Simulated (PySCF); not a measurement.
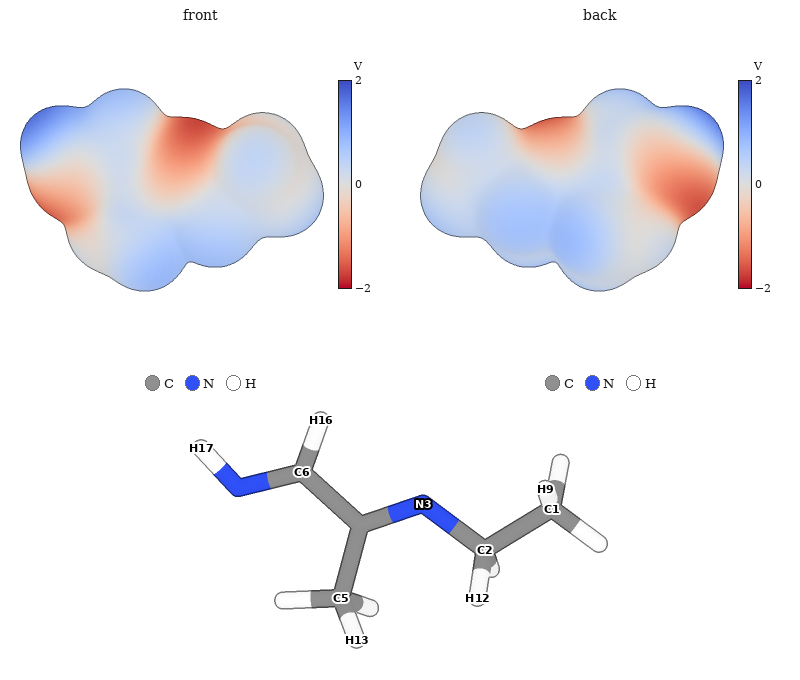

C₅H₁₀N₂ (SMILES [H]/N=C/C(C)=N/CC). The molecular electrostatic potential painted on the density surface at 0.002 e/bohr³, seen from the front and from behind; red is negative and blue positive. The bare structure is drawn below in the same view.

Geometry: GFN2-xTB.

The calculation used PySCF 2.14.0, PBE0/pcSseg-1, SCF density, gas phase, non-relativistic.

Input

```
{"job": {"kind": "nmr", "xc": "PBE0", "basis": "pcSseg-1"}, "charge": 0, "multiplicity": 1}
C     -2.723924     0.472515     0.359128
C     -1.464901    -0.321507     0.034430
N     -0.319402     0.530296     0.145270
C      0.855026     0.093224    -0.052778
C      1.234375    -1.310924    -0.411215
C      1.930816     1.082666     0.085183
N      3.133700     0.753072    -0.091753
H     -3.606206    -0.151147     0.239467
H     -2.802642     1.329837    -0.303629
H     -2.681126     0.832986     1.383108
H     -1.374912    -1.179352     0.716303
H     -1.531424    -0.730695    -0.983810
H      0.743612    -1.602269    -1.339990
H      0.901517    -1.995399     0.369310
H      2.311207    -1.377587    -0.524886
H      1.573185     2.085456     0.344117
H      3.814103     1.500859     0.021833
```

Command:

```sh
OMP_NUM_THREADS=1 python probes_run.py task.json out
```

### Which sites attract a positive test charge, and which a negative one?

A positive charge is drawn to the negative regions and a negative charge to the positive ones. The most negative region (about −1.6 V, or −37 kcal/mol for a unit charge) lies over N3, the most positive (about +1.5 V, or +35 kcal/mol for a unit charge) over H17. N3 is a likely acceptor of a hydrogen bond.

### What dipole moment does the calculation give?

Its dipole moment is 0.46 D.

Timing: the PBE0/pcSseg-1 NMR shielding run behind this (17 atoms in its input) took 43 s of wall time on one thread of Intel Xeon at 2.7 GHz, with a peak memory of 0.74 GiB. The host was shared, so the time is rough.
